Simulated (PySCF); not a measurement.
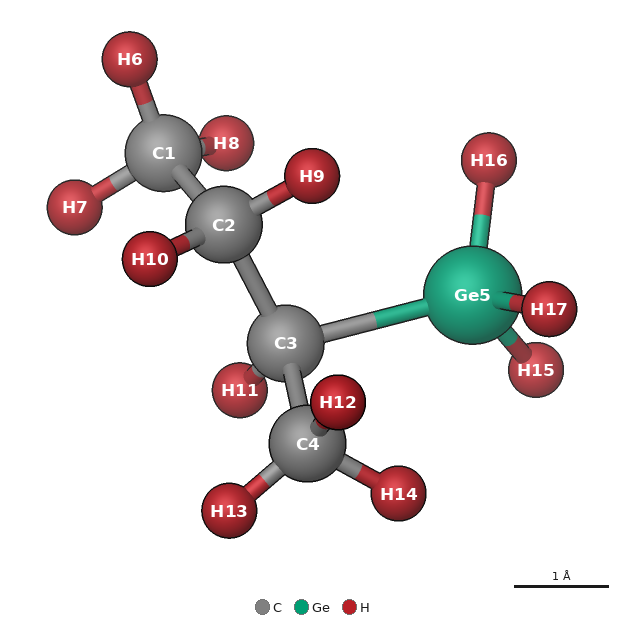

The atoms are numbered. Geometry: a frame of a GFN2-xTB molecular-dynamics simulation, not a minimum.

> What is the geometry at C2?

C2 has 4 neighbours (C1 at 1.51, C3 at 1.53, H9 at 1.17, H10 at 1.18 Å); the arrangement is tetrahedral.

> What is the geometry at C3?

C3 has 4 neighbours (C2 at 1.53, C4 at 1.55, Ge5 at 2.11, H11 at 1.08 Å); the arrangement is tetrahedral.

> Describe the coordination of atom 5.

Ge5 has 4 neighbours (C3 at 2.11, H15 at 1.47, H16 at 1.53, H17 at 1.48 Å); the arrangement is tetrahedral.

> Describe the coordination of atom 4.

C4 has 4 neighbours (C3 at 1.55, H12 at 1.08, H13 at 1.10, H14 at 1.14 Å); the arrangement is tetrahedral.

> What is the dihedral angle C1–C2–C3–Ge5?

92° in size, that is about perpendicular.

Time and hardware: the PBE0/pcSseg-1 NMR shielding run behind this (17 atoms in its input) needed 57 s on one thread (processor not recorded).
